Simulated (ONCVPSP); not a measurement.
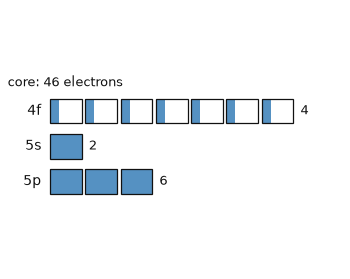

**Figure 1.** The valence shells of the reference configuration: a box for each of the 2l + 1 orbitals, shaded by the share of the shell that is filled, with the electron count at the right.

## Pseudopotential generation, with input and output: Nd

- system: neodymium (Nd, Z = 60), core [Kr] 4d10, reference valence 4f4 5s2 5p6 (an ion of charge +2), valence charge 14.
- method: ONCV potential, PBE, non-relativistic, made with ONCVPSP 4.0.1

**The input**
```
# ATOM AND REFERENCE CONFIGURATION
# atsym  z   nc   nv     iexc    psfile
  Nd 60.00    9    3        4      upf
#
#   n    l    f
    1    0    2.00
    2    0    2.00
    2    1    6.00
    3    0    2.00
    3    1    6.00
    3    2   10.00
    4    0    2.00
    4    1    6.00
    4    2   10.00
    4    3    4.00
    5    0    2.00
    5    1    6.00
#
# PSEUDOPOTENTIAL AND OPTIMIZATION
# lmax
    3
#
#   l,   rc,      ep,       ncon, nbas, qcut
    0    2.40    0.00    4    7    3.90
    1    1.80    0.00    4    9    4.40
    2    1.60    0.40    5    9    4.00
    3    1.55    0.00    4    9   11.90
#
# LOCAL POTENTIAL
# lloc, lpopt,  rc(5),   dvloc0
    4    5    1.35    3.00
#
# VANDERBILT-KLEINMAN-BYLANDER PROJECTORs
# l, nproj, debl
    0    2    1.80
    1    2    0.50
    2    2    3.60
    3    2    1.10
#
# MODEL CORE CHARGE
# icmod, fcfact, rcfact
    1    0.25    0.00
#
# LOG DERIVATIVE ANALYSIS
# epsh1, epsh2, depsh
   -3.00    5.00    0.02
#
# OUTPUT GRID
# rlmax, drl
    6.00    0.01
#
# TEST CONFIGURATIONS
# ncnf
    4
# nvcnf
#   n    l    f
    4
    4    3    4.00
    5    0    2.00
    5    1    6.00
    6    0    2.00
#
    4
    4    3    4.00
    5    0    2.00
    5    1    6.00
    6    0    1.00
#
    3
    4    3    3.00
    5    0    2.00
    5    1    6.00
#
    4
    4    3    4.00
    5    0    1.00
    5    1    6.00
    6    0    2.00
#
```

The log's header says scalar-relativistic, as this program prints it for non-relativistic runs too.

Hardware: 1 CPU thread, shared host.

Command:
```bash
oncvpspnr.x < Nd.dat > Nd.out
```

**The program's output (extracts)**
```
ONCVPSP  (Optimized Norm-Conservinng Vanderbilt PSeudopotential)
scalar-relativistic version 4.0.1

#   n    l    f        energy (Ha)
    1    0    2.00    -1.5115734E+03
    2    0    2.00    -2.3725398E+02
    2    1    6.00    -2.2488803E+02
    3    0    2.00    -5.1673081E+01
    3    1    6.00    -4.6273267E+01
    3    2   10.00    -3.6217467E+01
    4    0    2.00    -1.0495498E+01
    4    1    6.00    -8.4494399E+00
    4    2   10.00    -4.8437260E+00
    4    3    4.00    -6.3382255E-01
    5    0    2.00    -1.7947335E+00
    5    1    6.00    -1.2552076E+00

Reference configufation results
  iterations    24
  all-electron total energy (Ha)   -9.28580995D+03

Begin loop to  construct optimized pseudo wave functions
and semi-local pseudopoentials for all angular momenta

WARNING wellstate: moderately localized bound state found for n= 6 l=  0
WARNING scattering state with energy  0.05000000
WARNING will be used for the first projector

   Wellstate for l =  0  n =  7
     eigenvalue =   0.0500
     asymptotic potential =   0.5500
     half-point radius =  6.4454

Calculating optimized projector #   1

 for l=   0

    Fraction of norm inside rc  0.937121
    Optimizing pswf for qcut=   3.90 a_B^-1,  ecut=   7.59 Ha
    Residual kinetic energy error=  3.71D-04 Ha

    Energy error per electron        Cutoff
         Ha          eV             Ha
         0.01000     0.27211        4.38
         0.00100     0.02721        6.78
         0.00010     0.00272       17.21
         0.00001     0.00027       23.03

Calculating optimized projector #   2

 for l=   0

    Fraction of norm inside rc  0.082503
    Optimizing pswf for qcut=   3.90 a_B^-1,  ecut=   7.59 Ha
    Residual kinetic energy error=  7.14D-04 Ha

    Energy error per electron        Cutoff
         Ha          eV             Ha
         0.01000     0.27211        3.59
         0.00100     0.02721        7.22
         0.00010     0.00272       18.45
         0.00001     0.00027       28.36

WARNING wellstate: negative energy specified for n= 6 l=  1
WARNING scattering state with energy  0.25000000
WARNING will be used for the first projector

   Wellstate for l =  1  n =  7
     eigenvalue =   0.2500
     asymptotic potential =   0.7500
     half-point radius =  6.0835

Calculating optimized projector #   1

 for l=   1

    Fraction of norm inside rc  0.583756
    Optimizing pswf for qcut=   4.40 a_B^-1,  ecut=   9.69 Ha
    Residual kinetic energy error=  3.07D-03 Ha

    Energy error per electron        Cutoff
         Ha          eV             Ha
         0.01000     0.27211        5.67
         0.00100     0.02721       24.63
         0.00010     0.00272       79.03
         0.00001     0.00027       90.88

Calculating optimized projector #   2

 for l=   1

    Fraction of norm inside rc  0.056060
    Optimizing pswf for qcut=   4.40 a_B^-1,  ecut=   9.69 Ha
    Residual kinetic energy error=  1.31D-03 Ha

    Energy error per electron        Cutoff
         Ha          eV             Ha
         0.01000     0.27211        3.86
         0.00100     0.02721       10.30
         0.00010     0.00272       23.75
         0.00001     0.00027       70.12

WARNING wellstate: moderately localized bound state found for n= 5 l=  2
WARNING scattering state with energy  0.05000000
WARNING will be used for the first projector

   Wellstate for l =  2  n =  6
     eigenvalue =   0.0500
     asymptotic potential =   0.5500
     half-point radius =  5.4467

   Wellstate for l =  2  n =  7
     eigenvalue =   3.6500
     asymptotic potential =   4.1500
     half-point radius =  2.8019

Calculating optimized projector #   1

 for l=   2

    Fraction of norm inside rc  0.077224
    Optimizing pswf for qcut=   4.00 a_B^-1,  ecut=   7.99 Ha
    Residual kinetic energy error=  1.40D-03 Ha

    Energy error per electron        Cutoff
         Ha          eV             Ha
         0.01000     0.27211        5.03
         0.00100     0.02721       19.41
         0.00010     0.00272      105.49
         0.00001     0.00027      120.67

Calculating optimized projector #   2

 for l=   2

    Fraction of norm inside rc  0.078038
    Optimizing pswf for qcut=   4.00 a_B^-1,  ecut=   7.99 Ha
    Residual kinetic energy error=  8.78D-02 Ha

    Energy error per electron        Cutoff
         Ha          eV             Ha
         0.01000     0.27211       69.92
         0.00100     0.02721      138.11
         0.00010     0.00272      153.72
         0.00001     0.00027      172.79

   Wellstate for l =  3  n =  5
     eigenvalue =   0.4662
     asymptotic potential =   0.9662
     half-point radius =  3.1273

Calculating optimized projector #   1

 for l=   3

    Fraction of norm inside rc  0.852109
    Optimizing pswf for qcut=  11.90 a_B^-1,  ecut=  70.75 Ha
    Residual kinetic energy error=  1.12D-06 Ha

    Energy error per electron        Cutoff
         Ha          eV             Ha
         0.01000     0.27211       49.15
         0.00100     0.02721       56.42
         0.00010     0.00272       61.81
         0.00001     0.00027       66.76

Calculating optimized projector #   2

 for l=   3

    Fraction of norm inside rc  0.091573
    Optimizing pswf for qcut=  11.90 a_B^-1,  ecut=  70.75 Ha
    Residual kinetic energy error=  1.67D-06 Ha

    Energy error per electron        Cutoff
         Ha          eV             Ha
         0.01000     0.27211       46.22
         0.00100     0.02721       55.22
         0.00010     0.00272       61.57
         0.00001     0.00027       67.22

Construct Vanderbilt / Kleinmman-Bylander projectors

B matrix Hermiticity error, ll=   0
   1   2   -1.2176E-08

  Orthonormal projector coefficients  6.7259E+00  1.1964E+00

B matrix Hermiticity error, ll=   1
   1   2   -3.3568E-08

  Orthonormal projector coefficients  6.0256E+00  1.7229E+00

B matrix Hermiticity error, ll=   2
   1   2   -6.3281E-09

  Orthonormal projector coefficients  5.8699E+01  2.6008E+00

B matrix Hermiticity error, ll=   3
   1   2   -1.4778E-08

  Orthonormal projector coefficients -1.5186E+01 -4.9474E+00

Model core correction analysis
  based on d2Exc/dn_idn_j

d2excae - all-electron derivatives

   -1.860256D-02   -1.179150D-02   -9.404822D-03
   -1.178443D-02   -2.478203D-02   -2.223247D-02
   -9.404966D-03   -2.226732D-02   -2.140306D-02

d2excps - pseudofunction derivatives with no core correction

   -5.319052D-02   -2.423658D-02   -1.449207D-02
   -2.423125D-02   -2.484224D-02   -2.184775D-02
   -1.449310D-02   -2.188339D-02   -2.231864D-02

rms 2nd derivative error    1.316155E-02

Polynomial model core charge

d2excps - pseudofunction derivatives with core correction

   -2.764580D-02   -1.560136D-02   -1.110154D-02
   -1.559452D-02   -2.033493D-02   -1.983438D-02
   -1.110173D-02   -1.986902D-02   -2.119382D-02

rms 2nd derivative error    4.053709E-03

Pseudoatom total energy  -56.031037

Diagnostic tests using Vanderbilt-Kleinman-Bylander pseudopotentials
  1 or more projectors used as specified by nproj input data

   l    rcore       rmatch      e in        delta e   norm test  slope test

   0   2.4086529   2.4817849  -1.7947335   0.0000002   1.0000003   1.0000004
   0   2.4086529   2.4817849   0.0500000  -0.0000000   1.0000000   1.0000000

   1   1.8074702   1.8623489  -1.2552076   0.0000000   1.0000000   1.0000001
   1   1.8074702   1.8623489   0.2500000  -0.0000002   1.0000001   1.0000001

   2   1.6036572   1.6523477   0.0500000   0.0000000   1.0000000   1.0000000
   2   1.6036572   1.6523477   3.6500000  -0.0000005   1.0000001   1.0000001

   3   1.5564015   1.6036572  -0.6338225  -0.0000000   1.0000000   1.0000000
   3   1.5564015   1.6036572   0.4661774  -0.0000001   1.0000000   1.0000000

 Testing for bound ghosts
   n   l    E NL Schr. Eq   E Basis Diag.   E Cutoff

   1   0       -1.794733       -1.794714     32.80

   2   1       -1.255208       -1.254924    120.78

   3   2       -0.512672       -0.482303    171.74

   4   3       -0.633823       -0.632911    203.89

 Testing for highly-localized positive-energy ghosts
       l    <radius>/rc     E Basis Diag.   E Cutoff

       0        0.278730        1.134582     32.80  WARNING - GHOST(+)

       2        0.944389       55.165393    171.74  WARNING - GHOST(+)

       2        0.658899       93.949920    171.74  WARNING - GHOST(+)

       2        0.488537      157.008722    171.74  WARNING - GHOST(+)

Test configuration 0

   n   l     f        eae           eps        diff
   1   0  2.0000-1511.57340953
   2   0  2.0000 -237.25398150
   2   1  6.0000 -224.88803317
   3   0  2.0000  -51.67308089
   3   1  6.0000  -46.27326655
   3   2 10.0000  -36.21746680
   4   0  2.0000  -10.49549751
   4   1  6.0000   -8.44943990
   4   2 10.0000   -4.84372604
   4   3  4.0000   -0.63382255   -0.63382257   -1.98D-08
   5   0  2.0000   -1.79473349   -1.79473329    2.02D-07
   5   1  6.0000   -1.25520763   -1.25520760    2.66D-08

    Total energies and differences
      AE_ref= -9.28580995D+03  AE_tst= -9.28580995D+03  dif=  0.00D+00
      PS_ref= -5.60310365D+01  PS_tst= -5.60310365D+01  dif=  5.76D-13
      PSP excitation error= -5.76D-13

Test configuration 1

   n   l     f        eae           eps        diff
   1   0  2.0000-1511.10709631
   2   0  2.0000 -236.78944228
   2   1  6.0000 -224.42324048
   3   0  2.0000  -51.21042580
   3   1  6.0000  -45.81052802
   3   2 10.0000  -35.75450748
   4   0  2.0000  -10.03238501
   4   1  6.0000   -7.98624425
   4   2 10.0000   -4.38037964
   4   3  4.0000   -0.17160247   -0.16993254    1.67D-03
   5   0  2.0000   -1.33217241   -1.33196302    2.09D-04
   5   1  6.0000   -0.79573113   -0.79584076   -1.10D-04
   6   0  2.0000   -0.12167836   -0.12170209   -2.37D-05

    Total energies and differences
      AE_ref= -9.28580995D+03  AE_tst= -9.28638804D+03  dif= -5.78D-01
      PS_ref= -5.60310365D+01  PS_tst= -5.66092157D+01  dif= -5.78D-01
      PSP excitation error=  8.27D-05

Test configuration 2

   n   l     f        eae           eps        diff
   1   0  2.0000-1511.32098482
   2   0  2.0000 -237.00268437
   2   1  6.0000 -224.63657797
   3   0  2.0000  -51.42297370
   3   1  6.0000  -46.02310656
   3   2 10.0000  -35.96716646
   4   0  2.0000  -10.24512707
   4   1  6.0000   -8.19902039
   4   2 10.0000   -4.59322025
   4   3  4.0000   -0.38413245   -0.38302222    1.11D-03
   5   0  2.0000   -1.54507321   -1.54492068    1.53D-04
   5   1  6.0000   -1.00775873   -1.00783490   -7.62D-05
   6   0  1.0000   -0.28577446   -0.28582734   -5.29D-05

    Total energies and differences
      AE_ref= -9.28580995D+03  AE_tst= -9.28618595D+03  dif= -3.76D-01
      PS_ref= -5.60310365D+01  PS_tst= -5.64071036D+01  dif= -3.76D-01
      PSP excitation error=  6.59D-05

Test configuration 3

   n   l     f        eae           eps        diff
   1   0  2.0000-1512.24295125
   2   0  2.0000 -237.95061910
   2   1  6.0000 -225.57940680
   3   0  2.0000  -52.40374861
   3   1  6.0000  -47.00258602
   3   2 10.0000  -36.94324382
   4   0  2.0000  -11.19142663
   4   1  6.0000   -9.14099486
   4   2 10.0000   -5.52448222
   4   3  3.0000   -1.26383142   -1.24608002    1.78D-02
   5   0  2.0000   -2.30864229   -2.32345474   -1.48D-02
   5   1  6.0000   -1.74019683   -1.73925940    9.37D-04

    Total energies and differences
      AE_ref= -9.28580995D+03  AE_tst= -9.28486989D+03  dif=  9.40D-01
      PS_ref= -5.60310365D+01  PS_tst= -5.50985157D+01  dif=  9.33D-01
      PSP excitation error=  7.54D-03

Test configuration 4

   n   l     f        eae           eps        diff
   1   0  2.0000-1511.55546287
   2   0  2.0000 -237.22886308
   2   1  6.0000 -224.86388141
   3   0  2.0000  -51.64107164
   3   1  6.0000  -46.24156381
   3   2 10.0000  -36.18654026
   4   0  2.0000  -10.46478575
   4   1  6.0000   -8.41891915
   4   2 10.0000   -4.81309246
   4   3  4.0000   -0.59148478   -0.60344430   -1.20D-02
   5   0  1.0000   -1.72555830   -1.73231644   -6.76D-03
   5   1  6.0000   -1.17227476   -1.17375241   -1.48D-03
   6   0  2.0000   -0.34085201   -0.34121388   -3.62D-04

    Total energies and differences
      AE_ref= -9.28580995D+03  AE_tst= -9.28486372D+03  dif=  9.46D-01
      PS_ref= -5.60310365D+01  PS_tst= -5.50821188D+01  dif=  9.49D-01
      PSP excitation error= -2.69D-03
```

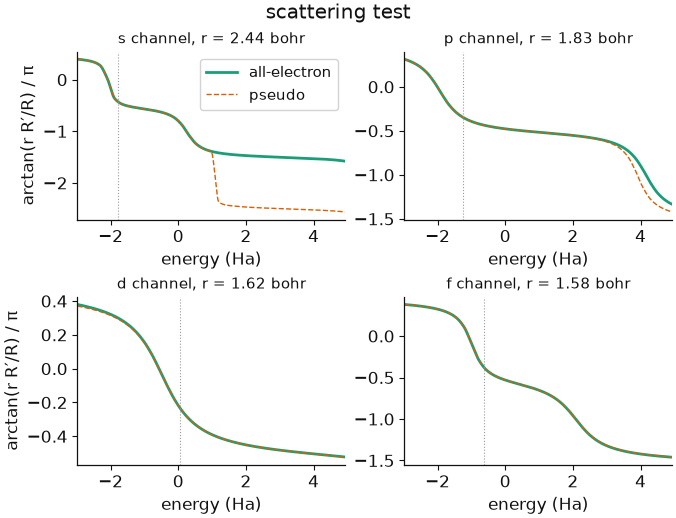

**Figure 2.** Unwrapped phase arctan(r R′/R) in units of π against energy, all-electron (solid) and pseudo (dashed); the pseudo phase is matched to the all-electron one at the reference energy. Here R(r) is the radial function. A near-vertical step is a level narrower than the spacing of the points behind the curves. The dotted line marks the reference energy of the channel.

- Ghost states: Going away from the reference energies, the phases part by more than π/2 in: s at about 1.1 Ha (above its reference energy, pseudo phase lower, at the flagged ghost). Such a step is either a state that only one of the two atoms has or an ordinary level shifted in energy. The separate test gives: no bound ghost flagged; GHOST(+) flagged for s at 30.9 eV (flags above 300 eV left out).
- Range over which the phases agree within 0.05 rad: s: up to about 1.0 Ha; p: up to about 3.2 Ha; d: over the whole range drawn; f: over the whole range drawn.

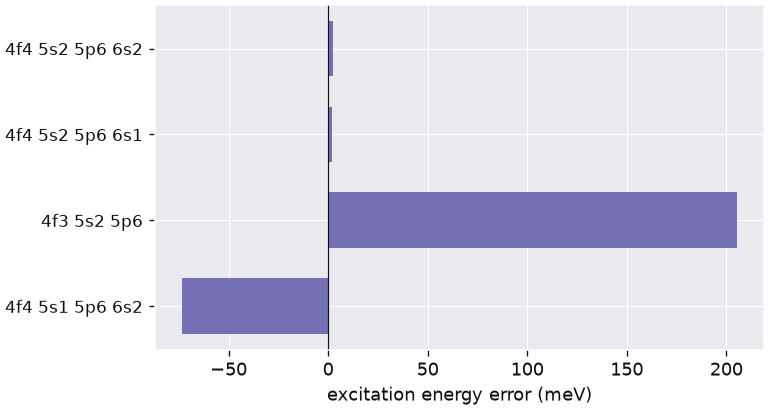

**Figure 3.** Errors, all-electron minus pseudo, of the energies of valence configurations relative to the unpolarised reference 4f4 5s2 5p6.

- Worst configuration: 4f3 5s2 5p6 (charge +3): the error is +205 meV on an all-electron energy of +25.58 eV relative to the reference, or 0.8 %.
- Errors in meV: 4f4 5s2 5p6 6s2: +2.3; 4f4 5s2 5p6 6s1: +1.8; 4f3 5s2 5p6: +205; 4f4 5s1 5p6 6s2: -73.

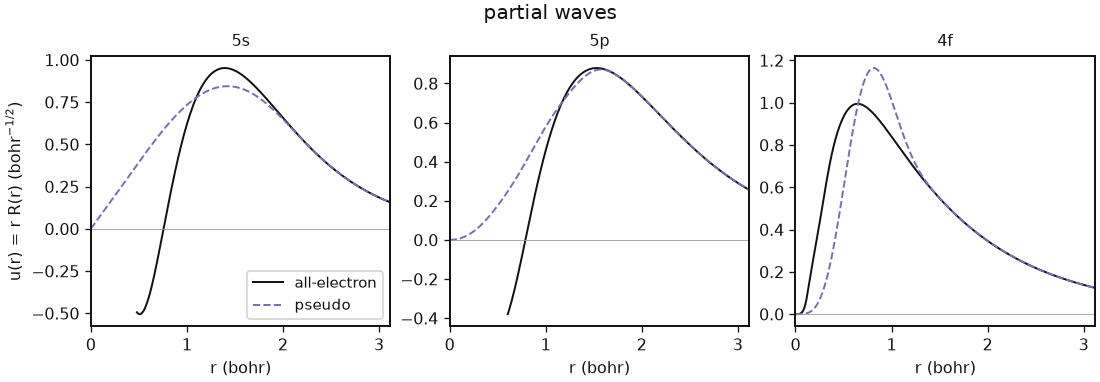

**Figure 4.** All-electron valence functions (solid) with their pseudo partners (dashed). The innermost oscillations of some all-electron curves aren't drawn. Reference configuration 4f4 5s2 5p6.

- Matching radii: 5s at 2.40 bohr; 5p at 1.80 bohr; 4f at 1.55 bohr. The curves merge smoothly, so the plot gives these only roughly.
- Nodes of the pseudo-waves: 5s has no node; 5p has no node; 4f has no node.

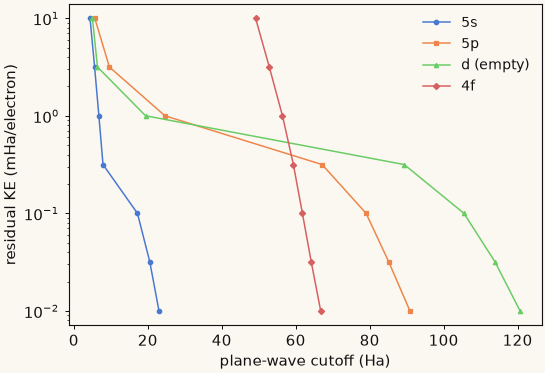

**Figure 5.** Residual kinetic energy of the pseudo-waves (the first of each channel, and further valence shells) beyond the plane-wave cutoff, as the generator prints it.

- Hardest wave at 1 mHa per electron: 4f, with rc = 1.55 bohr and qcut = 11.9 1/bohr. The optimisation minimises, but can't always remove, the kinetic energy above qcut²/2 = 70.8 Ha, and a larger rc would as a rule soften the wave at some cost in transferability.
- Cutoffs for 1 mHa per electron: 4f: 56 Ha; 5p: 25 Ha; d (empty): 19 Ha; 5s: 6.8 Ha.
- Cutoffs for the occupied states: 56 Ha for 1 mHa and 79 Ha for 0.1 mHa per electron. The first is set by 4f.

**Summary**

- outcome: generated, with a spurious state above the valence levels
- cutoffs needed: 56 Ha and 79 Ha (the cutoffs at which the residual kinetic energy of the hardest occupied pseudo-wave falls to 1 and 0.1 mHa per electron)
- ghost test: no bound ghost flagged; GHOST(+) flagged for s at 30.9 eV (flags above 300 eV left out)
- largest excitation error: +205 meV (all-electron minus pseudo) for 4f3 5s2 5p6, out of 4 test configurations
- rms error of d²Exc/dni dnj: 13.16 mHa without and 4.05 mHa with the model core
- clearest signs, in the scattering phases, of states that the all-electron atom lacks: s near 1.1 Ha
- range over which the phases arctan(r R′/R) at the test radius agree within 0.05 rad (a looser test near the poles than one of phase shifts): s: up to about 1.0 Ha; p: up to about 3.2 Ha; d: over the whole range computed; f: over the whole range computed
- wall time: 8.1 s

**Notes**

The scattering phases show an s state near 1.1 Ha, 2.9 Ha above the channel's reference energy, that the all-electron atom lacks; it spoils states at that energy. Warnings of the program, in the generation or the tests: wellstate: moderately localized bound state found for n= 5 l= 2; wellstate: moderately localized bound state found for n= 6 l= 0; wellstate: negative energy specified for n= 6 l= 1.
